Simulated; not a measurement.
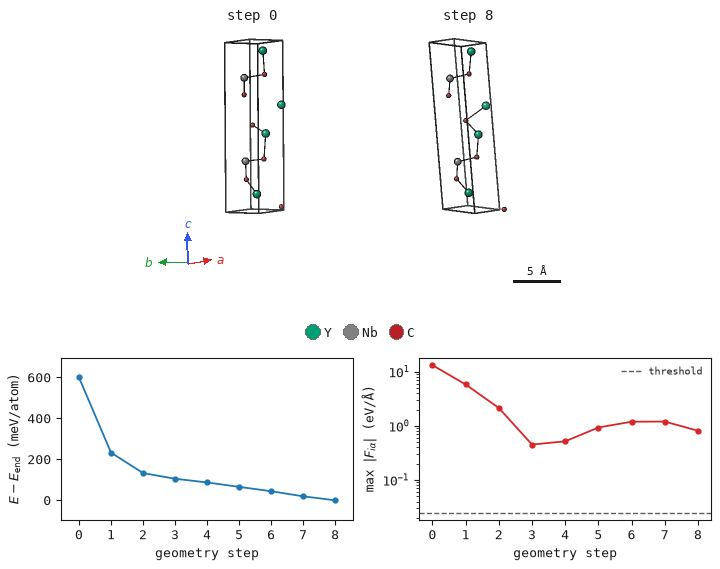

First and last geometry of a relaxation of solid Y₂NbC₃ (a generated structure, set up in P1) (coarse preliminary run), with the history of the run. Style: ball-and-stick. Shown: the cell of the calculation, from a free direction.

These are results of DFT PBE, scalar-relativistic, plane waves, PAW, not measurements. Settings: plane-wave cutoff 420 eV; k-point mesh 6 × 6 × 2; occupations gaussian; smearing width 0.2 eV; no spin polarisation; cell and atoms relaxed; force threshold 0.025 eV/Å; at most 60 steps.

Read the history and describe the run.

The run was cut off at its time limit before the relaxation converged, so the last structure is only a point on the way. The atom that moves furthest relative to the cell is a C atom (0.97 Å roughly along [−1 −3 0]). By element the largest moves are C 0.97 Å, Y 0.72 Å, Nb 0.28 Å. Cell: a 3.739 → 3.704 Å (−0.9 %), b 3.729 → 3.605 Å (−3.3 %), c 18.606 → 18.181 Å (−2.3 %), α 90.3° → 79.0°, β 90.6° → 89.6°, γ 120.3° → 120.8°. Volume −9.3 %. Near-neighbour distances that change, for instance: Y–Y 5.216 → 3.462 Å, C–Y 4.193 → 2.735 Å, C–Y 4.013 → 2.718 Å, C–Y 4.139 → 2.883 Å. New near contacts form: C–Y (3.94 → 2.92 Å), C–Y (4.01 → 2.72 Å), C–Y (4.14 → 2.88 Å), C–Y (4.19 → 2.73 Å). Bond angles that change, for instance: Y–C–Y 122.7° → 167.6°, Y–C–Y 129.8° → 90.2°, C–Y–C 129.2° → 167.3°. The space group stays P1 (No. 1). The energy falls by 600 meV per atom in 8 geometry steps. The largest force component goes from 13 to 0.81 eV/Å. Pressure: 2.65 GPa at the start and 0.44 GPa at the end.

The PBE cell relaxation behind this (12 atoms in its input) was stopped at its time limit after 9.6 min of wall time on one thread of Arm Neoverse V1, with a peak memory of 0.7 GiB. Launch command: `dft run input.yaml --threads 1 --pin off --max-ram 2560MiB --backend cpu --events-out ev --progress --plain --runs-dir out`. The host was shared, so the time is rough. The program was a development build.
